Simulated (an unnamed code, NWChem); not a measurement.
**Exact exchange and the HOMO–LUMO gap of CH3F3Si (methyltrifluorosilane)**

CH3F3Si: 8 atoms, total charge 0, spin state singlet. SMILES: `C[Si](F)(F)F`. The shape is that of a PBE0-D4/def2-TZVP optimisation.

The HOMO–LUMO gap y, in eV, basis 6-31G(d); a is the functional's share of exact exchange. Programs: unnamed code, NWChem 7.3.0.

| functional | program | a | y (eV) |
| --- | --- | --- | --- |
| TPSS | NWChem | 0 | 9.71 |
| PBE | unnamed code | 0 | 9.32 |
| B3LYP | unnamed code | 0.2 | 11.28 |
| PBE0 | unnamed code | 0.25 | ? |
| r2SCAN0 | unnamed code | 0.25 | 12.62 |
| BHLYP | unnamed code | 0.5 | 14.25 |

Problem. Fit y = c + s·a to the known rows and predict PBE0.

Solution. 
1. Means of the 5 rows: a = 0.1900, y = 11.436.
2. Σ(Δa)² = 0.172, Σ(Δa·Δy) = 1.6718, so the slope is 1.6718/0.172 = 9.7198.
3. Intercept: 11.436 − (9.7198) × 0.1900 = 9.589. The largest residual of the fit is 0.60.
4. PBE0: 9.589 + (9.7198) × 0.25 = 12.02 eV.

The run gave 11.95 eV, so the prediction is off by +0.07 eV, within the largest residual. Exact exchange lowers occupied levels and raises empty ones.

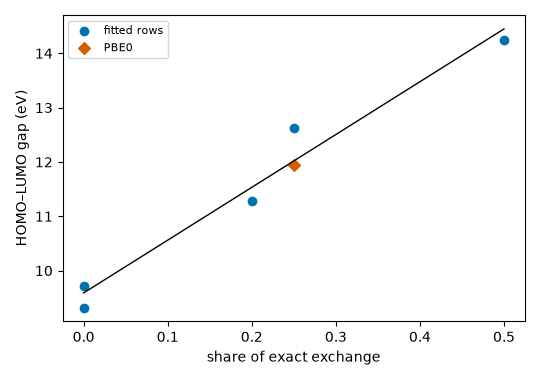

The fitted line, with the withheld row.

Wall times with 8 atoms in the input: unnamed code (5 runs), 6 to 14 s each on one thread of Arm Neoverse V1. The times give a sense of scale. The hosts were shared, so the times are rough. The unnamed code was a development build.
